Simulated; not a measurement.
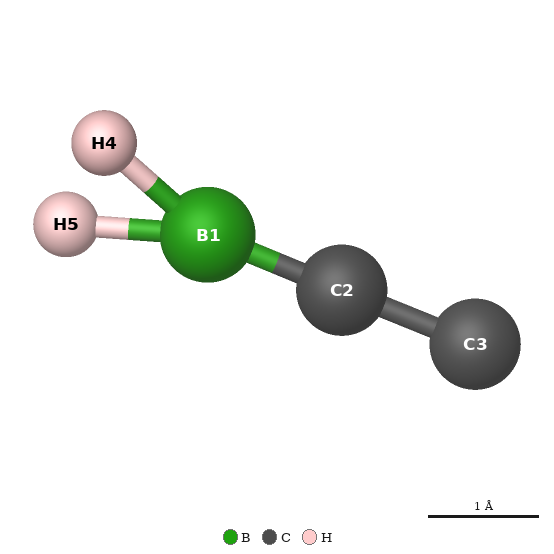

Orthographic view with a scale bar. State: charge +1, singlet. The geometry was computed by an optimisation with PBE0-D4/def2-TZVP. No frequency run is at hand to confirm it as a minimum.

Give an XYZ file in the frame of the picture: x to the right, y up, z towards the viewer, origin at the mean of the atomic positions.

```xyz
5
C2H2B
B   -0.29   0.11   0.02
C    0.94  -0.39  -0.08
C    2.16  -0.89  -0.18
H   -1.23   0.95   0.34
H   -1.58   0.21  -0.11
```

Time and hardware: the PBE0-D4/def2-TZVP run behind this (5 atoms in its input) took 7 s on 2 threads of Arm Neoverse V2. The host was shared, so the time is rough. The program was a development build.
